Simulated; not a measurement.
# C6H12 (trans-4-Methyl-2-pentene) at wB97X/6-31G(d) (spherical functions)

Aim: the vertical singlet–triplet gap of C6H12 (trans-4-Methyl-2-pentene) at wB97X/6-31G* (spherical functions), from 2 runs. 

The results are computed with an electronic-structure code.

32 further runs of the same task are left out: 32 set aside as unsound or not needed. Runs told in other sessions of the task aren't counted.

### Step 1. The molecule

The species is C6H12 (18 atoms), meant as a singlet with charge 0. SMILES: `C/C=C/C(C)C`. The coordinates come from a PBE0-D4/def2-TZVP relaxation. This is one conformer, not always the lowest.

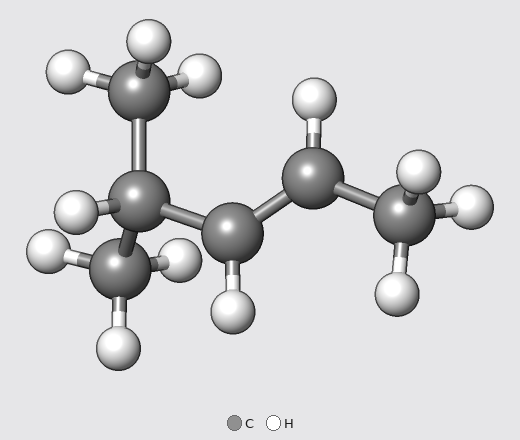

Viewed from a chosen angle; carbon grey, hydrogen white.

### Step 2. A single-point energy at wB97X/6-31G(d) (spherical functions)

The input, input.yaml:

```yaml
crystal:
  periodic: [false, false, false]
  atoms:
    - {symbol: C, position_ang: [2.785440, 0.501100, 0.222770]}
    - {symbol: C, position_ang: [1.308970, 0.439220, 0.419050]}
    - {symbol: C, position_ang: [0.517780, -0.494560, -0.094780]}
    - {symbol: C, position_ang: [-0.970030, -0.603140, 0.053180]}
    - {symbol: C, position_ang: [-1.629650, -0.629450, -1.324850]}
    - {symbol: C, position_ang: [-1.585360, 0.474150, 0.929120]}
    - {symbol: H, position_ang: [3.139790, -0.320800, -0.402710]}
    - {symbol: H, position_ang: [3.082790, 1.442200, -0.251160]}
    - {symbol: H, position_ang: [3.314760, 0.453270, 1.180020]}
    - {symbol: H, position_ang: [0.874440, 1.225910, 1.031910]}
    - {symbol: H, position_ang: [0.973950, -1.272670, -0.708240]}
    - {symbol: H, position_ang: [-1.172020, -1.576050, 0.524800]}
    - {symbol: H, position_ang: [-1.479630, 0.324340, -1.838490]}
    - {symbol: H, position_ang: [-1.206980, -1.416970, -1.953750]}
    - {symbol: H, position_ang: [-2.705220, -0.805250, -1.241050]}
    - {symbol: H, position_ang: [-1.428260, 1.467260, 0.498050]}
    - {symbol: H, position_ang: [-1.157830, 0.471030, 1.934370]}
    - {symbol: H, position_ang: [-2.662960, 0.320400, 1.021780]}
basis:
  gaussian:
    orbitals: 6-31G_st_-spherical.json
hamiltonian:
  xc: {name: wB97X}
accuracy: high
output: {orbitals: {seedname: orbitals}}
```

The basis set 6-31G* is read from a file made from the Basis Set Exchange's data (not shown).

On the command line:

```bash
dft run input.yaml --threads 1 --pin off --max-ram 3480MiB --events-out events.jsonl --progress --plain --runs-dir runs
```

Standard output:

```text
Warning: RAYON_NUM_THREADS=1 ignored (pool sized by the plan → 1); use --threads N
Functional definition: wB97X
  name "wB97X"
  parameter omega = 0.3/bohr
  parameter cx = 0.157706
  parameter cx1 = 0.726479
  parameter cx2 = 1.04760
  parameter cx3 = -5.70635
  parameter cx4 = 13.2794
  parameter css1 = -4.33879
  parameter css2 = 18.2308
  parameter css3 = -31.7430
  parameter css4 = 17.2901
  parameter cos1 = 2.37031
  parameter cos2 = -11.3995
  parameter cos3 = 6.58405
  parameter cos4 = -3.78132
  exchange = spin_sum(e_x_unif_sr(omega)*poly(b97_u_x, 1 - cx, cx1, cx2, cx3, cx4)) + cx*exact_x_sr(omega)
      + exact_x_lr(omega)
  correlation = spin_sum(e_c_pw_same_spin*poly(b97_u_same, 1, css1, css2, css3, css4))
      + integral(e_c_pw_opposite_spin*poly(b97_u_opposite, 1, cos1, cos2, cos3, cos4))
2820 factors; integrals over basis functions are off by at most 1.6e-8 eV
461 factors; integrals over basis functions are off by at most 2.5e-9 eV
mean field evaluation 1: about -6412.2009 eV, gradient 3.7e1 eV
mean field evaluation 2: about -6414.3968 eV, gradient 2.3e1 eV
mean field evaluation 4: about -6415.6774 eV, gradient 7.1e-1 eV
mean field evaluation 8: about -6415.9654 eV, gradient 1.1e-1 eV
mean field evaluation 16: about -6415.9654 eV, gradient 1.8e-5 eV
mean field -6415.96540753 eV, -235.7823798292 hartree, gradient 9.9e-8 eV, S^2 0.000000; 0 other end points of the search recorded, 0 dependent functions left out
reference -6415.96540478 eV, -235.7823797283 hartree; 24, 24 occupied and 84, 84 virtual orbitals, 2820 factors
Total energy: -6415.96540478 eV, -235.7823797283 hartree
```

Wall time 24 s (1 thread of Intel Xeon 6975P-C (Granite Rapids), shared host); peak memory 0.81 GiB.

### Step 3. The triplet at the same level

The input, in.yaml:

```yaml
crystal:
  periodic: [false, false, false]
  atoms:
    - {symbol: C, position_ang: [2.785440, 0.501100, 0.222770]}
    - {symbol: C, position_ang: [1.308970, 0.439220, 0.419050]}
    - {symbol: C, position_ang: [0.517780, -0.494560, -0.094780]}
    - {symbol: C, position_ang: [-0.970030, -0.603140, 0.053180]}
    - {symbol: C, position_ang: [-1.629650, -0.629450, -1.324850]}
    - {symbol: C, position_ang: [-1.585360, 0.474150, 0.929120]}
    - {symbol: H, position_ang: [3.139790, -0.320800, -0.402710]}
    - {symbol: H, position_ang: [3.082790, 1.442200, -0.251160]}
    - {symbol: H, position_ang: [3.314760, 0.453270, 1.180020]}
    - {symbol: H, position_ang: [0.874440, 1.225910, 1.031910]}
    - {symbol: H, position_ang: [0.973950, -1.272670, -0.708240]}
    - {symbol: H, position_ang: [-1.172020, -1.576050, 0.524800]}
    - {symbol: H, position_ang: [-1.479630, 0.324340, -1.838490]}
    - {symbol: H, position_ang: [-1.206980, -1.416970, -1.953750]}
    - {symbol: H, position_ang: [-2.705220, -0.805250, -1.241050]}
    - {symbol: H, position_ang: [-1.428260, 1.467260, 0.498050]}
    - {symbol: H, position_ang: [-1.157830, 0.471030, 1.934370]}
    - {symbol: H, position_ang: [-2.662960, 0.320400, 1.021780]}
basis:
  gaussian: {orbitals: 6-31G_st_-spherical.json}
magnetization: {spin_polarized: true, initial_magnetization: 2}
hamiltonian: {xc: {name: wB97X}}
accuracy: high
output: {orbitals: {seedname: orbitals}}
```

The basis set 6-31G* is read from a file made from the Basis Set Exchange's data (not shown).

On the command line:

```bash
dft run in.yaml --threads 1 --pin off --max-ram 3480MiB --events-out events.jsonl --progress --plain --runs-dir runs
```

Standard output (excerpt; [...] marks lines left out):

```text
Warning: RAYON_NUM_THREADS=1 ignored (pool sized by the plan → 1); use --threads N
[... 2 set-up lines as earlier in the session ...]
[...]
      + exact_x_lr(omega)
[...]
      + integral(e_c_pw_opposite_spin*poly(b97_u_opposite, 1, cos1, cos2, cos3, cos4))
2820 factors; integrals over basis functions are off by at most 1.6e-8 eV
461 factors; integrals over basis functions are off by at most 2.5e-9 eV
[...]
mean field -6411.41640006 eV, -235.6152068882 hartree, gradient 6.8e-8 eV, S^2 2.008132; 0 other end points of the search recorded, 0 dependent functions left out
reference -6411.41639736 eV, -235.6152067888 hartree; 25, 23 occupied and 83, 85 virtual orbitals, 2820 factors
Total energy: -6411.41639736 eV, -235.6152067888 hartree
```

Run time: 60 s. Hardware: 1 thread of Intel Xeon 6975P-C (Granite Rapids), shared host; peak memory 1.3 GiB.

### Step 4. Outcome

Level: wB97X/6-31G* (spherical functions).

```
                                        quantity          value
                           singlet: total energy  -235.78238 Eh
                            singlet: HOMO energy       -9.03 eV
                            singlet: LUMO energy        3.46 eV
                          singlet: HOMO–LUMO gap       12.49 eV
                           triplet: total energy  -235.61521 Eh
     triplet: HOMO energy (highest over α and β)       -4.49 eV
      triplet: LUMO energy (lowest over α and β)       -1.06 eV
                                   triplet: ⟨S²⟩          2.008
vertical energy of the triplet above the singlet       4.549 eV
```

At this shape the triplet lies 4.55 eV (439 kJ/mol) above the singlet.
